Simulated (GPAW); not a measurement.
# Electron transmission: ethenedithiol between two Al chains

The transmission of ethenedithiol between two Al chains, at zero bias (PBE in GPAW, DZP basis). The grey steps count the channels that the perfect lead has open at each energy, the most that could pass. The atoms stand where they were built, without relaxation. Both spins are treated alike.

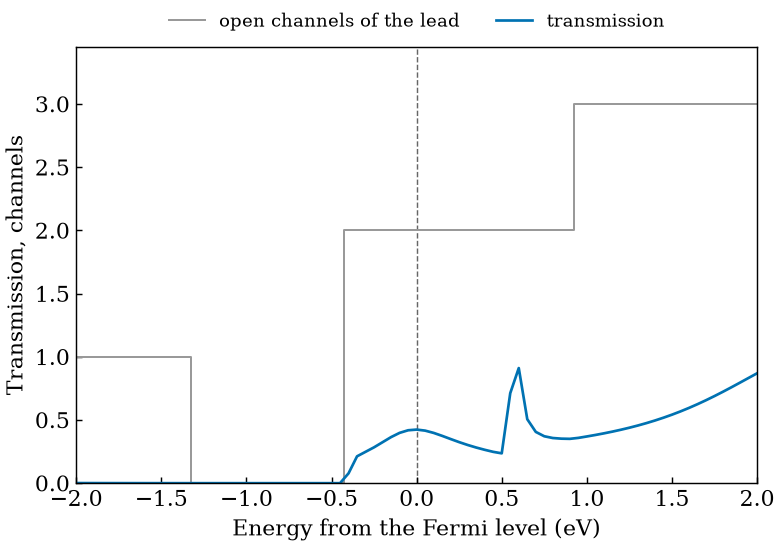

At the Fermi level the lead offers two channels for each spin, of which 0.424 gets through. That makes a conductance of 0.424 G₀ (G₀ = 2e²/h). The leads are straight, evenly spaced chains, which a free chain of such atoms needn't be. Semilocal functionals put molecular levels too close to the Fermi level, which as a rule makes such conductances too large.

Values given without a source come from calculations.

Cost of the run (GPAW, transmission, PBE, LCAO, Al6HCS, 18 atoms, k-mesh 1×1×3, basis dzp, transverse mesh 1×1): 70 s of wall time on 1 thread of Intel Xeon Platinum 8559C (Emerald Rapids), shared host.
